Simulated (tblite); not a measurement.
C3H8BFGe: geometry relaxation (part 1 of 4)

System: C3H8BFGe.
Method: GFN2-xTB geometry optimisation, gas phase (tblite 0.8.0).

It belongs to a series of runs on one base structure; here: BH inserted into a Ge-C bond.

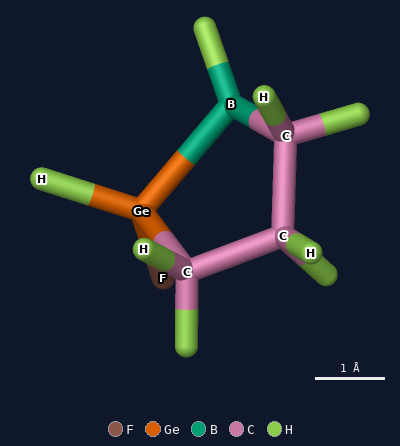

Fig. 1: The starting structure (stick view, seen at a tilt). Sticks mark near contacts.

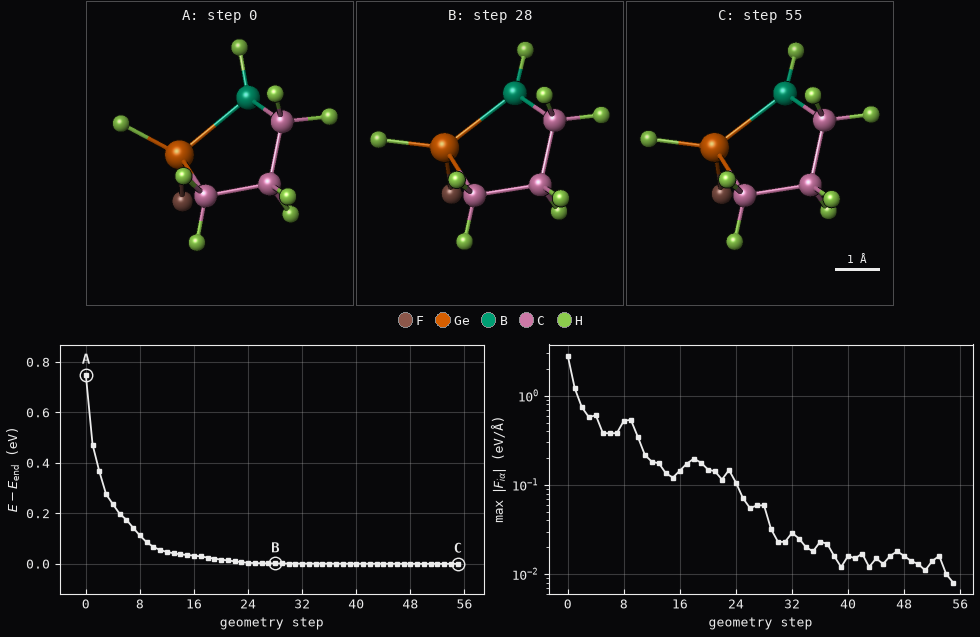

Fig. 2: Frames of the relaxation (ball-and-stick view, seen at a tilt) above the curves, on which the letters mark them (steps are counted from 0).

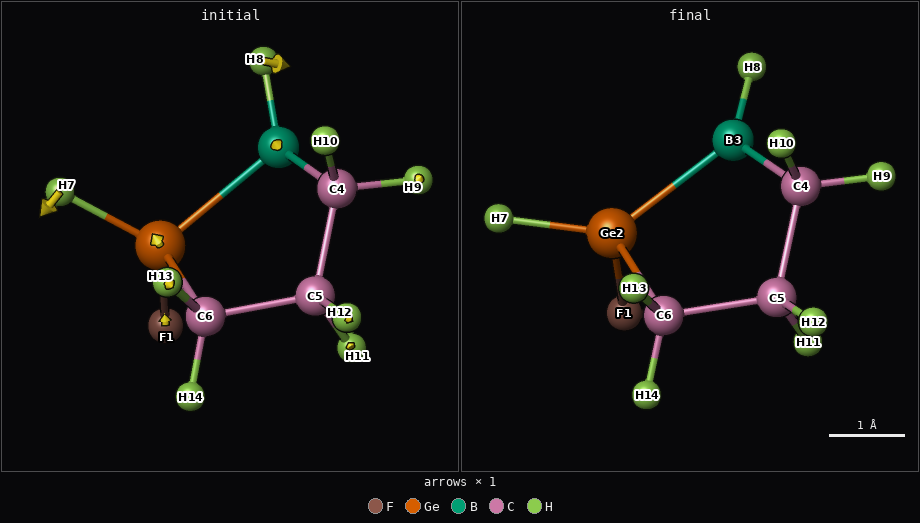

Fig. 3: Before (left) and after (right) the relaxation, at one scale (ball-and-stick view, seen at a tilt). The yellow arrows give the displacements, at true length. The atom that moves furthest after the best rigid fit is H7 (0.48 Å). By element the largest moves are H 0.48 Å, Ge 0.23 Å, B 0.17 Å, F 0.17 Å, C 0.06 Å. Among the contacts that change: F1–Ge2 1.721 → 1.792 Å, C4–C5 1.476 → 1.544 Å, C5–C6 1.495 → 1.530 Å, Ge2–C6 1.964 → 1.996 Å. Among the angles that change: B3–Ge2–H7 111.9° → 135.2°, F1–Ge2–H7 115.3° → 97.6°, Ge2–B3–H8 119.0° → 131.9°. After 55 geometry steps the energy has fallen by 0.750 eV. The largest force component goes from 2.8 to 0.008 eV/Å. (Atoms are counted from 1 in the order of the input.)

The input and output of the run follow.

**The input**
```
{"job": {"kind": "relax", "xc": "GFN2-xTB", "basis": "xTB"}, "charge": 0, "multiplicity": 1}
F     -1.074700     2.472300    -0.885800
Ge    -0.486200     1.487200     0.397300
B      1.421300     0.813700     0.060000
C      1.135500    -0.726100    -0.166400
C     -0.241000    -0.938300    -0.653700
C     -1.260600    -0.310900     0.242300
H     -0.642600     2.079000     1.803400
H      2.312300     1.243700     0.725800
H      1.852800    -1.051800    -0.962600
H      1.409400    -1.343400     0.730100
H     -0.418400    -0.646600    -1.715800
H     -0.446400    -2.041000    -0.620900
H     -1.320200    -0.743600     1.259400
H     -2.241800    -0.294600    -0.235100
```

The first line tells a small driver script what to run in tblite; the rest is the geometry in Å.

Run as:
```bash
OMP_NUM_THREADS=1 python <driver script> task.json out
```

**What the program printed**
```
step      E/eV     max force
  0    -500.19536    3.232
  1    -500.47237    1.252
  2    -500.57877    0.809
  3    -500.66900    0.643
  4    -500.70842    0.641
  5    -500.74642    0.527
  6    -500.77012    0.504
  7    -500.80224    0.532
  8    -500.83261    0.696
  9    -500.85926    0.643
 10    -500.87804    0.433
 11    -500.89046    0.229
 12    -500.89781    0.253
 13    -500.90337    0.214
 14    -500.90746    0.163
 15    -500.91007    0.133
 16    -500.91247    0.159
 17    -500.91569    0.194
 18    -500.91997    0.244
 19    -500.92448    0.230
 20    -500.92828    0.174
 21    -500.93157    0.169
 22    -500.93495    0.169
 23    -500.93835    0.188
 24    -500.94088    0.149
 25    -500.94209    0.072
 26    -500.94261    0.057
 27    -500.94302    0.061
 28    -500.94341    0.066
 29    -500.94368    0.043
 30    -500.94384    0.027
 31    -500.94395    0.027
 32    -500.94405    0.034
 33    -500.94414    0.029
 34    -500.94422    0.022
 35    -500.94428    0.021
 36    -500.94434    0.030
 37    -500.94442    0.030
 38    -500.94448    0.024
 39    -500.94453    0.016
 40    -500.94456    0.019
 41    -500.94460    0.024
 42    -500.94464    0.023
 43    -500.94468    0.019
 44    -500.94472    0.015
 45    -500.94475    0.016
 46    -500.94479    0.018
 47    -500.94483    0.019
 48    -500.94487    0.018
 49    -500.94491    0.016
 50    -500.94493    0.015
 51    -500.94495    0.013
 52    -500.94497    0.015
 53    -500.94499    0.017
 54    -500.94501    0.013
 55    -500.94502    0.008
```

**Trajectory as extended XYZ (Å, eV, eV/Å), 56 frames, from step=0 to step=55**
```
14
Properties=species:S:1:pos:R:3:forces:R:3 step=0 energy=-500.19536
F    -1.0747    2.4723   -0.8858   -0.6890   0.7370  -0.4500
Ge   -0.4862    1.4872    0.3973    1.4350  -0.0540   0.5640
B     1.4213    0.8137    0.0600   -0.4700   0.0320   1.6130
C     1.1355   -0.7261   -0.1664    2.8060   0.5270  -0.4240
C    -0.2410   -0.9383   -0.6537   -1.5270  -2.7650  -0.6860
C    -1.2606   -0.3109    0.2423   -0.8740   0.9310   0.4730
H    -0.6426    2.0790    1.8034   -0.4220   0.4610  -0.0730
H     2.3123    1.2437    0.7258   -0.0290  -0.3460  -0.7930
H     1.8528   -1.0518   -0.9626   -0.2750  -0.1580   0.4900
H     1.4094   -1.3434    0.7301   -0.4020   0.4710  -0.6610
H    -0.4184   -0.6466   -1.7158    0.3770   0.1490   0.7300
H    -0.4464   -2.0410   -0.6209    0.1160   0.3990  -0.3620
H    -1.3202   -0.7436    1.2594   -0.0040  -0.1070  -0.6890
H    -2.2418   -0.2946   -0.2351   -0.0430  -0.2760   0.2670
14
Properties=species:S:1:pos:R:3:forces:R:3 step=1 energy=-500.47237
F    -1.0846    2.4828   -0.8922   -0.4760   0.4840  -0.1500
Ge   -0.4657    1.4864    0.4053    0.8750   0.1120   0.3040
B     1.4146    0.8142    0.0830   -0.3060  -0.1190   1.2080
C     1.1756   -0.7186   -0.1725    0.2170   0.2120  -0.4290
C    -0.2628   -0.9778   -0.6635    0.0730  -0.3070   0.2960
C    -1.2731   -0.2976    0.2490   -0.0670   0.3490  -0.0810
H    -0.6487    2.0855    1.8024   -0.4020   0.4360  -0.0730
H     2.3119    1.2388    0.7145    0.1800  -0.1810  -0.5640
H     1.8489   -1.0540   -0.9556    0.3300  -0.3410  -0.0790
H     1.4037   -1.3367    0.7206   -0.1460   0.3450  -0.4080
H    -0.4130   -0.6444   -1.7054    0.2200   0.0380   0.4300
H    -0.4448   -2.0353   -0.6261   -0.1060  -0.7450  -0.2560
H    -1.3202   -0.7452    1.2495   -0.0800  -0.1330  -0.3890
H    -2.2425   -0.2986   -0.2313   -0.3120  -0.1490   0.1910
14
Properties=species:S:1:pos:R:3:forces:R:3 step=2 energy=-500.57877
F    -1.0960    2.4945   -0.8966   -0.2770   0.2780   0.0870
Ge   -0.4442    1.4884    0.4130    0.2460   0.2710   0.1490
B     1.4072    0.8120    0.1115   -0.1390  -0.2900   0.7420
C     1.1890   -0.7128   -0.1821   -0.4380   0.0510  -0.2430
C    -0.2665   -0.9928   -0.6601    0.2980   0.2750   0.3210
C    -1.2772   -0.2879    0.2491    0.1880   0.0720  -0.2170
H    -0.6578    2.0954    1.8007   -0.3790   0.4120  -0.0760
H     2.3153    1.2342    0.7011    0.3970  -0.0560  -0.3390
H     1.8543   -1.0611   -0.9555    0.4580  -0.3300  -0.2380
H     1.3995   -1.3285    0.7106   -0.0260   0.2580  -0.2520
H    -0.4076   -0.6432   -1.6947    0.1530  -0.0240   0.3040
H    -0.4464   -2.0483   -0.6322   -0.1010  -0.7450  -0.1740
H    -1.3218   -0.7481    1.2398   -0.1020  -0.1090  -0.2200
H    -2.2486   -0.3023   -0.2267   -0.2770  -0.0630   0.1580
14
Properties=species:S:1:pos:R:3:forces:R:3 step=3 energy=-500.66900
F    -1.1127    2.5116   -0.8982   -0.0510   0.0740   0.3120
Ge   -0.4201    1.4970    0.4237   -0.5120   0.3550   0.0310
B     1.3974    0.8027    0.1542    0.1770  -0.3800   0.1930
C     1.1955   -0.7061   -0.1958   -0.5770  -0.1960  -0.2050
C    -0.2665   -1.0047   -0.6522    0.2750   0.2350   0.1620
C    -1.2778   -0.2768    0.2449    0.2190  -0.1620  -0.2090
H    -0.6751    2.1143    1.7974   -0.3590   0.3840  -0.0750
H     2.3283    1.2287    0.6811    0.5580   0.0250  -0.1370
H     1.8690   -1.0748   -0.9602    0.3000  -0.1560  -0.1270
H     1.3949   -1.3149    0.6954    0.0870   0.0960  -0.0150
H    -0.3988   -0.6426   -1.6774    0.0660  -0.0550   0.0670
H    -0.4496   -2.0744   -0.6419   -0.0070  -0.2140  -0.0720
H    -1.3255   -0.7531    1.2255   -0.0940  -0.0450  -0.0520
H    -2.2598   -0.3073   -0.2187   -0.0830   0.0390   0.1270
14
Properties=species:S:1:pos:R:3:forces:R:3 step=4 energy=-500.70842
F    -1.1218    2.5214   -0.8940    0.0210   0.0260   0.3560
Ge   -0.4171    1.5068    0.4297   -0.6040   0.2150  -0.0010
B     1.3960    0.7921    0.1783    0.2390  -0.2820  -0.0140
C     1.1925   -0.7062   -0.2063   -0.2980  -0.2580  -0.0980
C    -0.2639   -1.0103   -0.6470    0.1090   0.1170  -0.0520
C    -1.2756   -0.2736    0.2402    0.1280  -0.2060  -0.0980
H    -0.6897    2.1300    1.7945   -0.3670   0.3760  -0.0630
H     2.3438    1.2262    0.6688    0.5050  -0.0110  -0.1090
H     1.8799   -1.0835   -0.9633    0.1260  -0.0490  -0.0190
H     1.3940   -1.3068    0.6878    0.1110   0.0120   0.0710
H    -0.3933   -0.6431   -1.6679    0.0210  -0.0680  -0.0580
H    -0.4508   -2.0882   -0.6478    0.0400   0.0620  -0.0130
H    -1.3288   -0.7562    1.2175   -0.0670  -0.0040   0.0130
H    -2.2660   -0.3090   -0.2126    0.0380   0.0700   0.0860
14
Properties=species:S:1:pos:R:3:forces:R:3 step=5 energy=-500.74642
F    -1.1312    2.5328   -0.8824    0.0480   0.0250   0.3270
Ge   -0.4247    1.5203    0.4363   -0.3720  -0.0820   0.0170
B     1.3992    0.7760    0.2040    0.1920  -0.0630  -0.1620
C     1.1867   -0.7115   -0.2192    0.1430  -0.1670   0.0860
C    -0.2605   -1.0158   -0.6439   -0.1010  -0.0470  -0.2270
C    -1.2719   -0.2739    0.2342   -0.0170  -0.1590   0.0430
H    -0.7131    2.1547    1.7902   -0.3820   0.3580  -0.0560
H     2.3699    1.2227    0.6528    0.3050  -0.1150  -0.1390
H     1.8928   -1.0933   -0.9661   -0.0700   0.0350   0.0720
H     1.3950   -1.2981    0.6812    0.1050  -0.0920   0.1400
H    -0.3871   -0.6450   -1.6594   -0.0320  -0.0560  -0.2310
H    -0.4511   -2.1004   -0.6543    0.0660   0.2740   0.0340
H    -1.3334   -0.7594    1.2090   -0.0190   0.0150   0.0840
H    -2.2712   -0.3096   -0.2045    0.1350   0.0750   0.0120
14
Properties=species:S:1:pos:R:3:forces:R:3 step=6 energy=-500.77012
F    -1.1359    2.5399   -0.8695    0.0320   0.0490   0.2600
Ge   -0.4358    1.5265    0.4405   -0.0810  -0.2640   0.0880
B     1.4045    0.7656    0.2159    0.1140   0.0930  -0.1970
C     1.1848   -0.7175   -0.2250    0.3260  -0.0390   0.1780
C    -0.2595   -1.0186   -0.6457   -0.1380  -0.0810  -0.2340
C    -1.2696   -0.2772    0.2313   -0.0840  -0.0820   0.1080
H    -0.7340    2.1759    1.7866   -0.3800   0.3220  -0.0780
H     2.3907    1.2184    0.6408    0.1310  -0.1860  -0.1740
H     1.8995   -1.0986   -0.9668   -0.1450   0.0460   0.0910
H     1.3977   -1.2948    0.6800    0.0800  -0.1480   0.1530
H    -0.3842   -0.6471   -1.6590   -0.0540  -0.0400  -0.2970
H    -0.4502   -2.1033   -0.6574    0.0530   0.2730   0.0380
H    -1.3365   -0.7611    1.2058    0.0170   0.0010   0.1100
H    -2.2720   -0.3085   -0.1996    0.1300   0.0550  -0.0470
14
Properties=species:S:1:pos:R:3:forces:R:3 step=7 energy=-500.80224
F    -1.1408    2.5499   -0.8464    0.0020   0.0800   0.1490
Ge   -0.4525    1.5287    0.4481    0.2960  -0.3810   0.2250
B     1.4141    0.7540    0.2260    0.0160   0.2430  -0.1970
C     1.1864   -0.7261   -0.2283    0.3580   0.1280   0.2300
C    -0.2593   -1.0212   -0.6518   -0.0670  -0.0250  -0.1400
C    -1.2676   -0.2839    0.2291   -0.1120   0.0240   0.1380
H    -0.7700    2.2106    1.7798   -0.3480   0.2330  -0.1360
H     2.4209    1.2087    0.6216   -0.0840  -0.2440  -0.2090
H     1.9056   -1.1047   -0.9665   -0.1710   0.0270   0.0810
H     1.4032   -1.2943    0.6824    0.0280  -0.1890   0.1240
H    -0.3818   -0.6509   -1.6657   -0.0570  -0.0240  -0.2780
H    -0.4482   -2.1021   -0.6606    0.0180   0.1550   0.0190
H    -1.3401   -0.7635    1.2047    0.0600  -0.0410   0.1120
H    -2.2705   -0.3056   -0.1946    0.0610   0.0160  -0.1180
14
Properties=species:S:1:pos:R:3:forces:R:3 step=8 energy=-500.83261
F    -1.1451    2.5607   -0.8196   -0.0030   0.0710   0.0630
Ge   -0.4653    1.5240    0.4600    0.5250  -0.3130   0.3320
B     1.4249    0.7468    0.2305   -0.0560   0.2860  -0.1680
C     1.1919   -0.7328   -0.2268    0.2090   0.2210   0.2020
C    -0.2588   -1.0218   -0.6600    0.0470   0.0720   0.0060
C    -1.2668   -0.2910    0.2291   -0.0780   0.0920   0.1090
H    -0.8127    2.2497    1.7702   -0.2810   0.1100  -0.1980
H     2.4499    1.1946    0.5990   -0.2210  -0.2370  -0.2110
H     1.9087   -1.1102   -0.9650   -0.1370  -0.0010   0.0560
H     1.4097   -1.2980    0.6878   -0.0290  -0.1790   0.0540
H    -0.3808   -0.6554   -1.6783   -0.0320  -0.0160  -0.1500
H    -0.4458   -2.0981   -0.6632   -0.0110   0.0050  -0.0100
H    -1.3425   -0.7667    1.2064    0.0880  -0.0910   0.0740
H    -2.2679   -0.3022   -0.1921   -0.0200  -0.0200  -0.1600
14
Properties=species:S:1:pos:R:3:forces:R:3 step=9 energy=-500.85926
F    -1.1484    2.5715   -0.7929    0.0350   0.0080   0.0350
Ge   -0.4690    1.5147    0.4773    0.5370  -0.0980   0.3400
B     1.4344    0.7450    0.2302   -0.1060   0.2210  -0.1230
C     1.1993   -0.7356   -0.2216   -0.0180   0.2050   0.1110
C    -0.2569   -1.0201   -0.6674    0.1170   0.1260   0.1380
C    -1.2669   -0.2967    0.2309   -0.0110   0.1080   0.0460
H    -0.8576    2.2878    1.7572   -0.1890  -0.0200  -0.2310
H     2.4731    1.1774    0.5745   -0.2450  -0.1590  -0.1810
H     1.9090   -1.1151   -0.9625   -0.0740  -0.0140   0.0380
H     1.4153   -1.3051    0.6940   -0.0780  -0.1210  -0.0310
H    -0.3805   -0.6600   -1.6927    0.0110  -0.0080   0.0380
H    -0.4437   -2.0937   -0.6656   -0.0140  -0.0820  -0.0310
H    -1.3431   -0.7714    1.2095    0.0910  -0.1280   0.0050
H    -2.2657   -0.2993   -0.1930   -0.0560  -0.0380  -0.1530
14
Properties=species:S:1:pos:R:3:forces:R:3 step=10 energy=-500.87804
F    -1.1493    2.5781   -0.7747    0.0990  -0.0750   0.0620
Ge   -0.4617    1.5070    0.4948    0.3450   0.1020   0.2410
B     1.4387    0.7482    0.2268   -0.1240   0.0940  -0.0840
C     1.2044   -0.7337   -0.2158   -0.1780   0.0990   0.0110
C    -0.2542   -1.0171   -0.6701    0.0980   0.1040   0.1780
C    -1.2674   -0.2984    0.2332    0.0480   0.0870  -0.0010
H    -0.8901    2.3117    1.7443   -0.1100  -0.0950  -0.2110
H     2.4832    1.1634    0.5554   -0.1560  -0.0490  -0.1340
H     1.9073   -1.1182   -0.9598   -0.0270   0.0000   0.0360
H     1.4175   -1.3121    0.6976   -0.0980  -0.0440  -0.0840
H    -0.3802   -0.6632   -1.7013    0.0470   0.0040   0.1770
H    -0.4423   -2.0914   -0.6675    0.0070  -0.0680  -0.0280
H    -1.3416   -0.7768    1.2118    0.0710  -0.1330  -0.0610
H    -2.2648   -0.2980   -0.1967   -0.0210  -0.0280  -0.1030
14
Properties=species:S:1:pos:R:3:forces:R:3 step=11 energy=-500.89046
F    -1.1476    2.5799   -0.7644    0.1580  -0.1320   0.1000
Ge   -0.4488    1.5041    0.5095    0.0730   0.1820   0.0960
B     1.4377    0.7529    0.2228   -0.0910  -0.0270  -0.0590
C     1.2053   -0.7299   -0.2120   -0.2160  -0.0170  -0.0490
C    -0.2517   -1.0145   -0.6683    0.0240   0.0460   0.1330
C    -1.2674   -0.2968    0.2351    0.0780   0.0550  -0.0100
H    -0.9092    2.3216    1.7329   -0.0660  -0.1030  -0.1460
H     2.4839    1.1546    0.5424   -0.0380   0.0430  -0.0930
H     1.9049   -1.1194   -0.9571   -0.0080   0.0280   0.0390
H     1.4161   -1.3170    0.6977   -0.0930   0.0180  -0.0870
H    -0.3791   -0.6646   -1.7021    0.0610   0.0230   0.2170
H    -0.4414   -2.0908   -0.6690    0.0280  -0.0080  -0.0050
H    -1.3389   -0.7826    1.2116    0.0400  -0.1090  -0.0950
H    -2.2645   -0.2980   -0.2012    0.0500   0.0010  -0.0400
14
Properties=species:S:1:pos:R:3:forces:R:3 step=12 energy=-500.89781
F    -1.1437    2.5784   -0.7578    0.1820  -0.1420   0.1040
Ge   -0.4386    1.5058    0.5195   -0.1110   0.1380  -0.0180
B     1.4346    0.7554    0.2201   -0.0260  -0.0840  -0.0420
C     1.2027   -0.7275   -0.2109   -0.1470  -0.0680  -0.0530
C    -0.2505   -1.0131   -0.6647   -0.0430  -0.0050   0.0620
C    -1.2662   -0.2940    0.2363    0.0700   0.0310   0.0090
H    -0.9200    2.3240    1.7239   -0.0560  -0.0720  -0.0660
H     2.4823    1.1508    0.5335    0.0220   0.0820  -0.0760
H     1.9032   -1.1194   -0.9547   -0.0100   0.0460   0.0330
H     1.4131   -1.3191    0.6955   -0.0790   0.0420  -0.0550
H    -0.3771   -0.6647   -1.6977    0.0510   0.0470   0.1700
H    -0.4404   -2.0909   -0.6700    0.0310   0.0330   0.0220
H    -1.3366   -0.7880    1.2094    0.0140  -0.0790  -0.0910
H    -2.2634   -0.2982   -0.2045    0.1040   0.0300   0.0030
14
Properties=species:S:1:pos:R:3:forces:R:3 step=13 energy=-500.90337
F    -1.1374    2.5750   -0.7501    0.1720  -0.1120   0.0610
Ge   -0.4331    1.5092    0.5272   -0.1750   0.0320  -0.0820
B     1.4322    0.7557    0.2176    0.0240  -0.0860  -0.0150
C     1.1984   -0.7269   -0.2110   -0.0310  -0.0620  -0.0290
C    -0.2504   -1.0122   -0.6609   -0.0780  -0.0390  -0.0010
C    -1.2641   -0.2914    0.2374    0.0390   0.0130   0.0320
H    -0.9308    2.3258    1.7156   -0.0580  -0.0340   0.0140
H     2.4823    1.1489    0.5244    0.0340   0.0900  -0.0740
H     1.9018   -1.1188   -0.9523   -0.0170   0.0460   0.0130
H     1.4094   -1.3200    0.6930   -0.0650   0.0410  -0.0090
H    -0.3747   -0.6639   -1.6915    0.0260   0.0720   0.0810
H    -0.4391   -2.0905   -0.6705    0.0140   0.0380   0.0420
H    -1.3346   -0.7937    1.2059   -0.0050  -0.0520  -0.0610
H    -2.2606   -0.2977   -0.2069    0.1190   0.0530   0.0270
14
Properties=species:S:1:pos:R:3:forces:R:3 step=14 energy=-500.90746
F    -1.1293    2.5706   -0.7419    0.1350  -0.0580  -0.0200
Ge   -0.4325    1.5119    0.5323   -0.1230  -0.0760  -0.0750
B     1.4313    0.7541    0.2152    0.0350  -0.0450   0.0210
C     1.1944   -0.7277   -0.2114    0.0660  -0.0240   0.0000
C    -0.2513   -1.0117   -0.6582   -0.0630  -0.0430  -0.0350
C    -1.2615   -0.2895    0.2389    0.0060  -0.0030   0.0450
H    -0.9423    2.3282    1.7090   -0.0620  -0.0120   0.0710
H     2.4839    1.1485    0.5148    0.0190   0.0810  -0.0800
H     1.9004   -1.1177   -0.9502   -0.0150   0.0260  -0.0160
H     1.4056   -1.3203    0.6913   -0.0510   0.0260   0.0330
H    -0.3723   -0.6620   -1.6860   -0.0010   0.0880  -0.0040
H    -0.4378   -2.0894   -0.6700   -0.0140   0.0120   0.0480
H    -1.3332   -0.7994    1.2023   -0.0190  -0.0360  -0.0180
H    -2.2561   -0.2961   -0.2083    0.0860   0.0630   0.0300
```

Run time: the GFN2-xTB geometry optimisation behind this (14 atoms in its input) took 0.48 s on one thread of Arm Neoverse N1, with a peak memory of 0.18 GiB. The host was shared with other jobs.
